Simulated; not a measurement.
**Rb on Pd(100): change of the work function**

How does one ordered layer of Rb (hollow site) change the work function of Pd(100), and what dipole does each adsorbate carry?

Program: an electronic-structure code. Level of theory: plane-wave DFT, PBE, built-in PAW, in the first sound run; inputs show where later runs differ. Results are calculated unless marked as measured.

### Step 1. Set-up

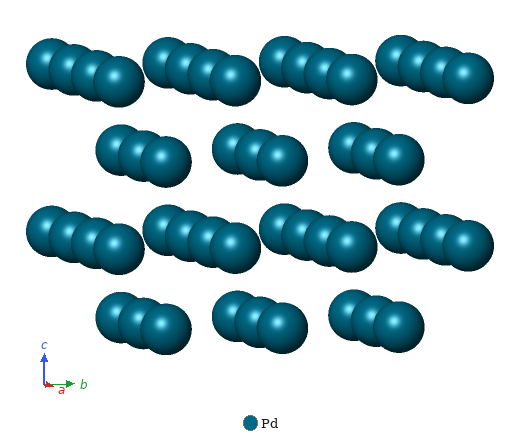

The cell as given, from the side, with the c axis up (palladium blue). 3×3×1 cells are drawn. Some periodic images of atoms are drawn too.

The cell holds 4 atoms: 4 Pd. Cell: a = 2.751 Å, b = 2.751 Å, c = 23.835 Å, α = 90.0°, β = 90.0°, γ = 90.0°. Vacuum lies along c.

### Step 2. The clean slab

The bare slab comes first, as the zero from which every change is counted. The two lowest layers are held at bulk places and the upper ones relax. The dipole correction removes the false field that a one-sided slab makes across the periodic vacuum, so each face gets a flat vacuum level of its own.

File input.yaml:

```yaml
crystal:
  lattice:
    - [2.7506453788, 0.0, 0.0]
    - [0.0, 2.7506453788, 0.0]
    - [0.0, 0.0, 23.835]
  atoms:
    - { symbol: Pd, position: [0.5, 0.5, 0.3775959723] }
    - { symbol: Pd, position: [0.0, 0.0, 0.4591986574] }
    - { symbol: Pd, position: [0.5, 0.5, 0.5408013426] }
    - { symbol: Pd, position: [0.0, 0.0, 0.6224040277] }
kpoints:
  mp_grid: { grid: [11, 11, 1] }
hamiltonian:
  xc: pbe
scf:
  occupations: { method: fermi_dirac, width: 0.1 }
  convergence: { dr2_threshold: 1.0e-08 }
efield:
  axis: 3
  dipole_correction: true
  ramp_position: 0.97
  ramp_width: 0.06
relax:
  f_tol: 0.02
  max_steps: 60
  constraints: [{ sites: [0, 1] }]
output:
  write_potential: true
  write_density: true
  volumetric_format: npy
```

Command:

```console
dft run input.yaml --threads 4 --pin off --max-ram 6144MiB --backend cpu --events-out ev --progress --plain --runs-dir out
```

Numbers of over 12 decimals in the logs are rounded to 6 here.

Output:

```text
Engine: dft, aarch64-unknown-linux-gnu
Pseudopotentials: kind: paw
Pseudopotential: Pd, paw, valence charge 18, recommended cutoff 420 eV (normal), Pd.paw
Functional definition: PBE
  parameter kappa = 0.804
  parameter beta = 0.066725
  exchange = pbe_x(kappa = kappa, mu = beta*pi^2/3)
  correlation = pbe_c(beta = beta)
Crystal: 4 atoms, lattice volume = 180.337 Å³
Basis set: ecut = 420 eV, 3579 PW (Γ), exchange–correlation on 40×40×320 points (8 copies of the dense FFT grid, shifted against one another)
Bands: 44, of which v1, the nominal top of the filled ones, is band 36 counted from 1 (35 counted from 0)
Symmetry: 8 space group operations
k-points: 21 of 121
Non-local potential: Pd, projectors of the file, l = 0: 2, l = 1: 2, l = 2: 2, l = 3: 1
PAW form: soft (Blöchl's): semilocal exchange-correlation on the pseudo side does not see the compensation charge
PAW one-centre angular grid: Pd, 590 points (default); XC on 64 Gauss nodes
Initial density: superposition of atomic densities (neutral atoms: chi_scale 0, normalization atom), corrected by the library's trained network
Initial wavefunctions: pseudopotential atomic-orbital guess
Functional: x = pbe(κ = 0.804, μ = 0.219515), c = pbe(β = 0.066725)
SCF iter   1: F=—  HF=-27890.100199 eV  |F-HF|=—  |Δ(HF+E_count)|=         —  Δρ=8.21e-3  dr2=7.83e-1  ethr=1.77e-3  p=0.000 e·Å  D=1.08e-13 V/Å  ΔV_dip=-0.00 eV  dr2_dipole=9.41e-8  V_vac-E_F(+/−)=4.79/4.79 eV  ⟨swp⟩=8.6  Hψ=4200  notcnv=0  defer=8
efield: sawtooth ramp at fractional position 0.9700 (set: `efield.ramp_position`, or a place that a band, a saddle search or an elastic batch's reference lends), width 0.0600; the density the first Hamiltonian is built on has a dipole p = 0.000 e·Å; the dipole correction subtracts the counter field D = 1.08e-13 V/Å, which shifts the + side's vacuum level by -0.00 eV against the − side's; the planar-averaged density in the ramp window peaks in size at 7.1e-6 e/Å³
preconditioner: auto → LDOS  [metal: Δε(μ)=0.013 eV  Ē_g=7.035 eV  σ=0.100 eV  W_gap=0.03  n_scr=28 (ndim 8)  ℏωp=17.5 eV  f_vac=0.617  D(μ)=8.06/eV (n_scr^D=72)  β→1.0]
SCF iter   2: F=—  HF=-27890.084058 eV  |F-HF|=—  |Δ(HF+E_count)|=   1.61e-2  Δρ=7.04e-3  dr2=1.29e-1  ethr=1.09e-3  p=0.000 e·Å  D=1.61e-5 V/Å  ΔV_dip=-0.00 eV  dr2_dipole=1.69e-7  V_vac-E_F(+/−)=5.14/5.14 eV  ⟨swp⟩=2.7  Hψ=1230  notcnv=0  defer=26
SCF iter   3: F=—  HF=-27890.071524 eV  |F-HF|=—  |Δ(HF+E_count)|=   1.25e-2  Δρ=2.89e-3  dr2=7.72e-2  ethr=1.80e-4  p=0.000 e·Å  D=3.33e-6 V/Å  ΔV_dip=-0.00 eV  dr2_dipole=1.22e-8  V_vac-E_F(+/−)=5.03/5.03 eV  ⟨swp⟩=2.2  Hψ=1422  notcnv=0  defer=26
SCF iter   4: F=—  HF=-27890.069106 eV  |F-HF|=—  |Δ(HF+E_count)|=   2.42e-3  Δρ=7.04e-4  dr2=1.47e-3  ethr=1.07e-4  p=0.000 e·Å  D=1.04e-6 V/Å  ΔV_dip=-0.00 eV  dr2_dipole=3.66e-9  V_vac-E_F(+/−)=5.09/5.09 eV  ⟨swp⟩=1.7  Hψ=928  notcnv=0  defer=26
SCF iter   5: F=—  HF=-27890.069467 eV  |F-HF|=—  |Δ(HF+E_count)|=   3.61e-4  Δρ=2.45e-4  dr2=9.01e-5  ethr=2.05e-6  p=0.000 e·Å  D=2.98e-6 V/Å  ΔV_dip=-0.00 eV  dr2_dipole=3.10e-9  V_vac-E_F(+/−)=5.10/5.10 eV  ⟨swp⟩=2.0  Hψ=1383  notcnv=0  defer=26
SCF iter   6: F=—  HF=-27890.069652 eV  |F-HF|=—  |Δ(HF+E_count)|=   1.85e-4  Δρ=4.93e-5  dr2=6.36e-6  ethr=1.25e-7  p=0.000 e·Å  D=2.56e-7 V/Å  ΔV_dip=-0.00 eV  dr2_dipole=1.05e-10  V_vac-E_F(+/−)=5.09/5.09 eV  ⟨swp⟩=2.0  Hψ=1394  notcnv=0  defer=26
SCF iter   7: F=—  HF=-27890.069653 eV  |F-HF|=—  |Δ(HF+E_count)|=   6.59e-7  Δρ=2.18e-5  dr2=1.13e-6  ethr=8.83e-9  p=0.000 e·Å  D=2.07e-7 V/Å  ΔV_dip=-0.00 eV  dr2_dipole=4.90e-12  V_vac-E_F(+/−)=5.09/5.09 eV  ⟨swp⟩=2.8  Hψ=1609  notcnv=0  defer=26
SCF iter   8: F=—  HF=-27890.069653 eV  |F-HF|=—  |Δ(HF+E_count)|=   2.72e-7  Δρ=7.13e-6  dr2=1.40e-7  ethr=1.57e-9  p=0.000 e·Å  D=7.15e-8 V/Å  ΔV_dip=-0.00 eV  dr2_dipole=3.57e-13  V_vac-E_F(+/−)=5.09/5.09 eV  ⟨swp⟩=2.5  Hψ=1586  notcnv=0  defer=26
SCF iter   9: F=—  HF=-27890.069653 eV  |F-HF|=—  |Δ(HF+E_count)|=   1.32e-7  Δρ=2.66e-6  dr2=1.07e-8  ethr=1.94e-10  p=-0.000 e·Å  D=-2.17e-8 V/Å  ΔV_dip=0.00 eV  dr2_dipole=4.96e-13  V_vac-E_F(+/−)=5.09/5.09 eV  ⟨swp⟩=2.1  Hψ=1357  notcnv=0  defer=26
SCF iter  10: F=-27890.069653 eV  HF=-27890.069653 eV  |F-HF|=1.04e-8  |Δ(HF+E_count)|=   7.48e-8  Δρ=6.03e-7  dr2=5.84e-10  ethr=1.39e-11  p=-0.000 e·Å  D=-3.41e-9 V/Å  ΔV_dip=0.00 eV  dr2_dipole=1.19e-13  V_vac-E_F(+/−)=5.09/5.09 eV  ⟨swp⟩=9.1  Hψ=6022  notcnv=0
SCF 1 converged in 10 iterations: F = -27890.069653 eV  dr2 = 5.84e-10
  greatest PAW one-centre occupation: 0.999 electrons in one spin orbital (limit 2), on the Pd atom at site 3 (counted from 0), in its partial waves of l = 0
relax step   1: F+E_penalty+E_count = -27890.06965335 eV  Δ(F+E_penalty+E_count) = +0.000e0 eV  max|allowed force component| = 2.005e-1 eV/Å  Δτ_max = 0.0000 Å  (10 SCF iters, accepted)
Initial density: handed on by an earlier stage of this run
Initial wavefunctions: those handed on with the density
iter 1 solved again at ethr=1.93e-4 eV; its pass at ethr=3.10e-3 eV (dr2=1.39e-1 eV) is discarded
SCF iter   1: F=—  HF=-27890.110763 eV  |F-HF|=—  |Δ(HF+E_count)|=         —  Δρ=8.18e-3  dr2=1.58e-1  ethr=1.93e-4  p=-0.000 e·Å  D=-2.79e-7 V/Å  ΔV_dip=0.00 eV  dr2_dipole=7.53e-3  V_vac-E_F(+/−)=5.12/5.12 eV  ⟨swp⟩=2.0  Hψ=3630  notcnv=0  defer=25
efield: sawtooth ramp at fractional position 0.9700 (set: `efield.ramp_position`, or a place that a band, a saddle search or an elastic batch's reference lends), width 0.0600; the density the first Hamiltonian is built on has a dipole p = -0.000 e·Å; the dipole correction subtracts the counter field D = -2.79e-7 V/Å, which shifts the + side's vacuum level by +0.00 eV against the − side's; the planar-averaged density in the ramp window peaks in size at 2.3e-6 e/Å³
eigensolver tolerance schedule calibrated: the retry pair's looser diagonalisation under-reported the residual by θ = 0.12 (0.10/decade); ethr = c·dr2/N_el runs at the constant in force after the calibration composes with the one it found (an armed cap, an earlier calibration), c = 9.5e-2
preconditioner: auto → LDOS  [metal: Δε(μ)=0.018 eV  Ē_g=7.176 eV  σ=0.100 eV  W_gap=0.05  n_scr=28 (ndim 8)  ℏωp=17.5 eV  f_vac=0.612  D(μ)=8.11/eV (n_scr^D=72)  β→1.0]
SCF iter   2: F=—  HF=-27890.114999 eV  |F-HF|=—  |Δ(HF+E_count)|=   4.24e-3  Δρ=6.17e-3  dr2=1.85e-1  ethr=1.93e-4  p=0.010 e·Å  D=9.68e-3 V/Å  ΔV_dip=-0.23 eV  dr2_dipole=2.68e-2  V_vac-E_F(+/−)=4.87/5.10 eV  ⟨swp⟩=2.6  Hψ=1712  notcnv=0  defer=25
[...]
SCF iter   8: F=—  HF=-27890.081324 eV  |F-HF|=—  |Δ(HF+E_count)|=   1.51e-5  Δρ=2.36e-5  dr2=3.51e-6  ethr=2.11e-8  p=-0.000 e·Å  D=-1.80e-4 V/Å  ΔV_dip=0.00 eV  dr2_dipole=6.78e-8  V_vac-E_F(+/−)=5.11/5.10 eV  ⟨swp⟩=1.6  Hψ=960  notcnv=0  defer=26
SCF iter   9: F=—  HF=-27890.081327 eV  |F-HF|=—  |Δ(HF+E_count)|=   3.82e-6  Δρ=7.43e-6  dr2=2.66e-7  ethr=4.66e-9  p=-0.000 e·Å  D=-1.86e-4 V/Å  ΔV_dip=0.00 eV  dr2_dipole=7.70e-9  V_vac-E_F(+/−)=5.11/5.10 eV  ⟨swp⟩=1.7  Hψ=1059  notcnv=0  defer=26
SCF iter  10: F=—  HF=-27890.081328 eV  |F-HF|=—  |Δ(HF+E_count)|=   2.53e-7  Δρ=2.37e-6  dr2=3.82e-8  ethr=3.52e-10  p=-0.000 e·Å  D=-1.85e-4 V/Å  ΔV_dip=0.00 eV  dr2_dipole=1.97e-9  V_vac-E_F(+/−)=5.11/5.10 eV  ⟨swp⟩=1.9  Hψ=1214  notcnv=0  defer=26
SCF iter  11: F=-27890.081328 eV  HF=-27890.081328 eV  |F-HF|=3.00e-9  |Δ(HF+E_count)|=   2.81e-8  Δρ=1.00e-6  dr2=3.92e-9  ethr=1.33e-11  p=-0.000 e·Å  D=-1.84e-4 V/Å  ΔV_dip=0.00 eV  dr2_dipole=1.41e-11  V_vac-E_F(+/−)=5.11/5.10 eV  ⟨swp⟩=9.3  Hψ=6082  notcnv=0
SCF 2 converged in 11 iterations: F = -27890.081328 eV  dr2 = 3.92e-9
  greatest PAW one-centre occupation: 0.999 electrons in one spin orbital (limit 2), on the Pd atom at site 0 (counted from 0), in its partial waves of l = 0
relax step   2: F+E_penalty+E_count = -27890.08132776 eV  Δ(F+E_penalty+E_count) = -1.167e-2 eV  max|allowed force component| = 6.613e-2 eV/Å  Δτ_max = 0.1300 Å  (11 SCF iters, accepted)
SCF iter   1: F=—  HF=-27890.084827 eV  |F-HF|=—  |Δ(HF+E_count)|=         —  Δρ=2.33e-3  dr2=2.70e-2  ethr=1.35e-4  p=-0.000 e·Å  D=-1.84e-4 V/Å  ΔV_dip=0.00 eV  dr2_dipole=5.22e-3  V_vac-E_F(+/−)=5.10/5.09 eV  ⟨swp⟩=3.2  Hψ=1970  notcnv=0  defer=26
efield: sawtooth ramp at fractional position 0.9700 (set: `efield.ramp_position`, or a place that a band, a saddle search or an elastic batch's reference lends), width 0.0600; the density the first Hamiltonian is built on has a dipole p = -0.000 e·Å; the dipole correction subtracts the counter field D = -1.84e-4 V/Å, which shifts the + side's vacuum level by +0.00 eV against the − side's; the planar-averaged density in the ramp window peaks in size at 9.5e-7 e/Å³
preconditioner: auto → LDOS  [metal: Δε(μ)=0.006 eV  Ē_g=7.143 eV  σ=0.100 eV  W_gap=0.01  n_scr=28 (ndim 8)  ℏωp=17.5 eV  f_vac=0.612  D(μ)=8.11/eV (n_scr^D=72)  β→1.0]
SCF iter   2: F=—  HF=-27890.084505 eV  |F-HF|=—  |Δ(HF+E_count)|=   3.22e-4  Δρ=1.57e-3  dr2=1.23e-2  ethr=3.75e-5  p=-0.002 e·Å  D=-2.28e-3 V/Å  ΔV_dip=0.05 eV  dr2_dipole=1.91e-3  V_vac-E_F(+/−)=5.16/5.10 eV  ⟨swp⟩=2.0  Hψ=1605  notcnv=0  defer=26
SCF iter   3: F=—  HF=-27890.082618 eV  |F-HF|=—  |Δ(HF+E_count)|=   1.89e-3  Δρ=5.35e-4  dr2=1.42e-3  ethr=1.71e-5  p=0.000 e·Å  D=1.73e-4 V/Å  ΔV_dip=-0.00 eV  dr2_dipole=1.44e-4  V_vac-E_F(+/−)=5.10/5.10 eV  ⟨swp⟩=2.0  Hψ=1401  notcnv=0  defer=26
SCF iter   4: F=—  HF=-27890.082462 eV  |F-HF|=—  |Δ(HF+E_count)|=   1.56e-4  Δρ=1.64e-4  dr2=7.29e-5  ethr=1.97e-6  p=-0.000 e·Å  D=-4.63e-5 V/Å  ΔV_dip=0.00 eV  dr2_dipole=8.33e-6  V_vac-E_F(+/−)=5.10/5.10 eV  ⟨swp⟩=2.0  Hψ=1289  notcnv=0  defer=26
SCF iter   5: F=—  HF=-27890.082513 eV  |F-HF|=—  |Δ(HF+E_count)|=   5.10e-5  Δρ=3.43e-5  dr2=8.78e-6  ethr=1.01e-7  p=-0.000 e·Å  D=-1.04e-4 V/Å  ΔV_dip=0.00 eV  dr2_dipole=2.83e-6  V_vac-E_F(+/−)=5.10/5.10 eV  ⟨swp⟩=2.6  Hψ=1489  notcnv=0  defer=26
SCF iter   6: F=—  HF=-27890.082511 eV  |F-HF|=—  |Δ(HF+E_count)|=   2.35e-6  Δρ=1.63e-5  dr2=6.87e-7  ethr=1.22e-8  p=-0.000 e·Å  D=-1.01e-4 V/Å  ΔV_dip=0.00 eV  dr2_dipole=5.16e-8  V_vac-E_F(+/−)=5.10/5.10 eV  ⟨swp⟩=1.5  Hψ=1017  notcnv=0  defer=26
SCF iter   7: F=—  HF=-27890.082511 eV  |F-HF|=—  |Δ(HF+E_count)|=   5.42e-7  Δρ=8.26e-6  dr2=2.47e-7  ethr=9.54e-10  p=-0.000 e·Å  D=-1.19e-4 V/Å  ΔV_dip=0.00 eV  dr2_dipole=1.59e-9  V_vac-E_F(+/−)=5.10/5.10 eV  ⟨swp⟩=1.7  Hψ=1075  notcnv=0  defer=26
SCF iter   8: F=—  HF=-27890.082511 eV  |F-HF|=—  |Δ(HF+E_count)|=   1.20e-8  Δρ=3.59e-6  dr2=7.74e-8  ethr=3.44e-10  p=-0.000 e·Å  D=-1.33e-4 V/Å  ΔV_dip=0.00 eV  dr2_dipole=5.05e-10  V_vac-E_F(+/−)=5.10/5.10 eV  ⟨swp⟩=1.1  Hψ=904  notcnv=0  defer=26
SCF iter   9: F=-27890.082511 eV  HF=-27890.082511 eV  |F-HF|=1.42e-8  |Δ(HF+E_count)|=   2.15e-8  Δρ=1.75e-6  dr2=8.26e-9  ethr=1.39e-11  p=-0.000 e·Å  D=-1.33e-4 V/Å  ΔV_dip=0.00 eV  dr2_dipole=1.51e-11  V_vac-E_F(+/−)=5.10/5.10 eV  ⟨swp⟩=8.2  Hψ=6325  notcnv=0
SCF 3 converged in 9 iterations: F = -27890.082511 eV  dr2 = 8.26e-9
relax step   3: F+E_penalty+E_count = -27890.08251139 eV  Δ(F+E_penalty+E_count) = -1.184e-3 eV  max|allowed force component| = 2.316e-3 eV/Å  Δτ_max = 0.0327 Å  (9 SCF iters, accepted)
NSCF: frozen V_eff on 21 k-points
the band table was solved once a step of the walk had ended and its energy, with any forces and stress, was formed, with the checks that follow a solve (5162 applications of the Hamiltonian). They found nothing against the state; the energy, forces and stress were not computed again (output.eigenvalues in the input reference)
WARN: The input density's exchange-correlation potential varies sharply where the density is thin. Do not read a vacuum level from v_tot or v_xc, or from such a field of the output density. On a cell that repeats whose density bears no net charge and no dipole along the vacuum's axis use v_es (v_loc + v_h of the components); under efield.dipole_correction with no amplitude use v_es + v_field, which holds any external [...]
SCF converged after 9 iterations
Free energy (F): -27890.082511 eV
Harris-Foulkes:  -27890.082511 eV  (|F-HF|=1.42e-8)
Internal energy: -27889.825125 eV  (E = F + TS)
E sigma→0 (E₀):  -27889.953818 eV
Entropy (-TS):   -0.257386 eV (-64.347 meV/atom)
Fermi energy:    3.056890 eV
Dipole field:    D = -0.000128 V/Å  (p = -0.000127 e·Å, saw-weighted, corrected)
Work function:   Φ+ = 5.1043 eV   Φ− = 5.1013 eV
Levels:          The Fermi level and band energies are counted from a zero that moves with the ramp; work functions are not
--- Per-component energies (eV) ---
  E_band       = -1731.108540
  E_kinetic    = 2053.375063
  E_local      = -119246.367240  (includes V_loc(G=0)·N_el)
  E_nonlocal   = 870.754065
  E_hartree    = 58376.764909
  E_xc         = -671.926310
  E_vxc        = -842.552198  (∫ρ·V_xc dr)
  E_paw        = -15002.313891  (= ΣΔE_a)
  E_vpaw       = -1319.837397  (= ΣTr[D̂ρ^β])
  E_aug_tail   = 0.000880  (compensation charges beyond the density's cutoff)
  E_efield     = 0.000000  (sawtooth field / dipole correction)
  E_vefield    = 0.000362  (∫n·V_field dr)
  E_ewald      = 45729.887397
  E_smearing   = -0.257386  (= −TS)
  E_closure    = -0.000000  (closes the sum)
  Σ components = -27890.082511   (vs F -27890.082511, Δ=0.00e0)
--- Forces (eV/Å), atoms counted from 1 ---
  atom   1  Pd    -0.00000000     0.00000000    -0.18792898
  atom   2  Pd     0.00000000     0.00000000     0.18365842
  atom   3  Pd     0.00000000     0.00000000     0.00231618
  atom   4  Pd     0.00000000     0.00000000     0.00198807
  max |Σ_I F_I| component: 3.37e-5 eV/Å
--- Band table (eV; the first three rows and the last of 21) ---
  k-point 0: bands = [... 32 lower, 2.4691, 2.5271, 2.5271, 2.9198, 3.0495, 3.1533, 3.1533, 4.1603, ... 4 higher]
  k-point 1: bands = [... 32 lower, 2.2537, 2.2677, 2.7047, 2.7875, 2.9094, 2.9680, 3.1910, 4.5967, ... 4 higher]
  k-point 2: bands = [... 32 lower, 1.9790, 2.1076, 2.5826, 2.6164, 2.9631, 3.1693, 3.2981, 5.4608, ... 4 higher]
  k-point 20: bands = [... 32 lower, 3.2075, 3.2851, 3.5512, 3.6043, 7.0416, 7.8978, 9.1471, 10.0848, ... 4 higher]
--- Relaxed structure (3 steps of the walk, 3 accepted, 0 SCFs on fresh bases) ---
  F+E_penalty+E_count = -27890.08251139 eV   max|allowed force component| = 2.316e-3 eV/Å
  atoms:
    - { symbol: Pd, position: [0.5, 0.5, 0.377596] }
    - { symbol: Pd, position: [0.0, 0.0, 0.459199] }
    - { symbol: Pd, position: [0.5, 0.5, 0.543317] }
    - { symbol: Pd, position: [0, 0.0, 0.626484] }
```

Elapsed: 23 s, on 4 threads of Arm Neoverse N1, shared host; peak memory 0.53 GiB.

Step by step:

| step | energy less that of the first step (eV) | largest force component (eV/Å) |
| --- | --- | --- |
| 1 | 0.0000 | 0.2005 |
| 2 | -0.0117 | 0.0661 |
| 3 | -0.0129 | 0.0023 |

Forces are held to the 8 operations that the run works with; a distortion that breaks them can't arise in this run.

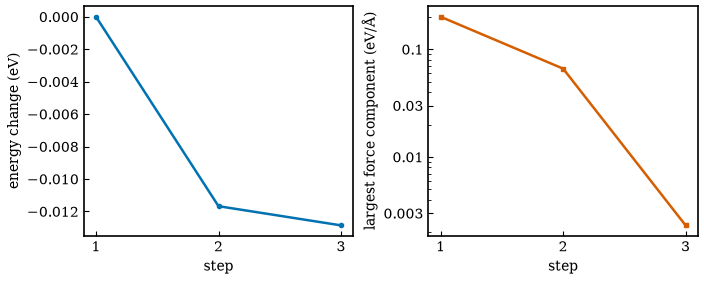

Energy and largest force along the relaxation.

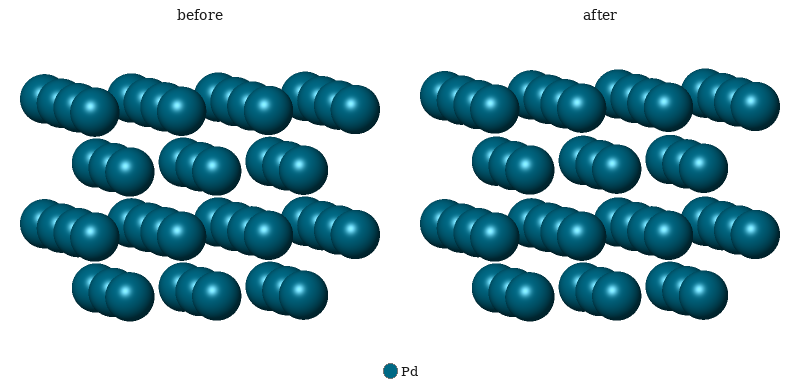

Before and after, at one scale.

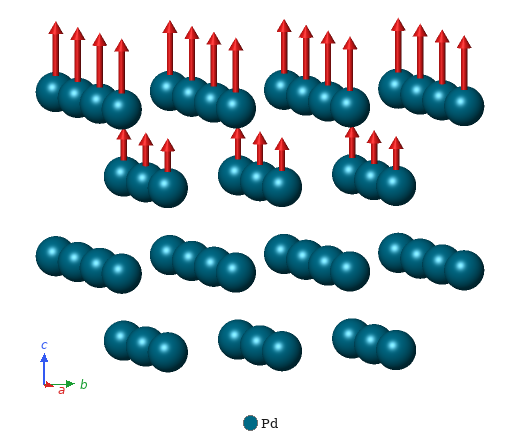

Displacements in the relaxation, exaggerated; the longest in the cell stands for 0.10 Å. 3×3×1 cells are drawn. Some periodic images of atoms are drawn too.

The atoms that moved most (Å):

| atom | dx | dy | dz | length |
| --- | --- | --- | --- | --- |
| Pd4 | 0.000 | 0.000 | 0.097 | 0.097 |
| Pd3 | 0.000 | 0.000 | 0.060 | 0.060 |

This step gave:

```
energy at zero smearing   : -27889.9538 eV
work function, upper face : 5.104 eV
dipole along the normal   : -1.27e-4 e·Å
```

Running mean over 1.945 Å of the planar mean; the ramp of the sawtooth is left out. Electron's electrostatic potential energy less the Fermi level against z:

| z (Å) | electron's electrostatic potential energy less the Fermi level (eV) |
| --- | --- |
| 3 | 5.10 |
| 4 | 5.10 |
| 5 | 5.10 |
| 6 | 5.06 |
| 7 | 4.54 |
| 8 | -1.67 |
| 9 | -8.07 |
| 10 | -8.46 |
| 11 | -8.49 |
| 12 | -8.02 |
| 13 | -8.43 |
| 14 | -8.05 |
| 15 | -7.89 |
| 16 | -0.965 |
| 17 | 4.64 |
| 18 | 5.07 |
| 19 | 5.10 |
| 20 | 5.10 |

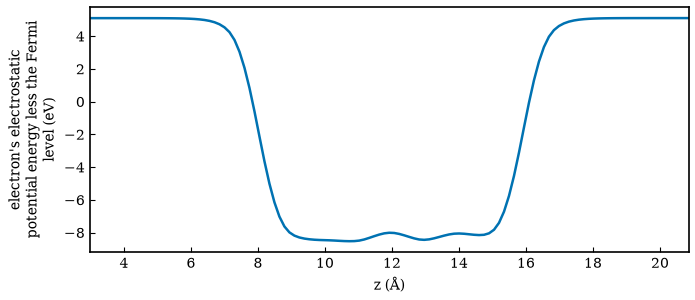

Electron's electrostatic potential energy less the Fermi level against z.

The relaxation took 3 steps and lowered the energy by 0.013 eV; the largest force on the free atoms ends at 0.0023 eV/Å.

The work function of the upper face is 5.10 eV.

[end of part 1 of 5]

[Logs are printed without paths, hosts, clocks, repeated set-up lines and the standing remarks that a program may print on its own settings, such as how far it seeks lower states.]

[Hosts, paths, dates, database ids (printed as entryN), source tags and the programs' standing remarks are cut or masked in the printed files.]

[Maps of the electrostatic potential energy from the program leave out the sawtooth potential of an applied field or a dipole correction, so their vacuum need not be flat; planar profiles and work functions include it.]
